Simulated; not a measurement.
# How the atoms sit in PtGe

PtGe, cubic, space group Pm3̄m (No. 221); a = 3.157 Å. Cell and atoms were relaxed with r²SCAN.

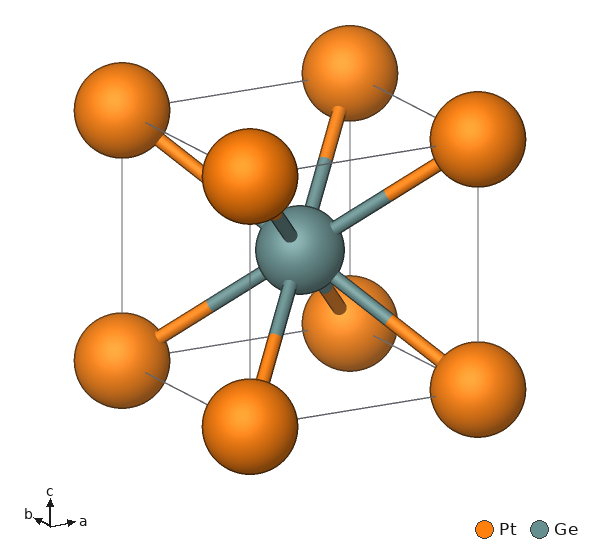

The picture shows more atoms than one cell owns: a corner is shared by eight cells, an edge by four and a face by two. That gives:

```
element        place  drawn  share of each  atoms
     Pt  at a corner      8            1/8      1
     Ge       inside      1              1      1
```

So the cell holds 1 Pt and 1 Ge, which is one formula unit of PtGe.

Its volume is 31.46 Å³ and the atoms in it weigh 267.71 u, so the density is 267.71 × 1.6605 / 31.46 = 14.13 g/cm³.

This arrangement was built for the calculation; it isn't taken from a measured crystal.

Measured cost: 20 s on 4 threads of Arm Neoverse N1, shared host (cell relaxation, r2SCAN, GePt, 2 atoms, k-mesh 16×16×16, cutoff 500 eV).
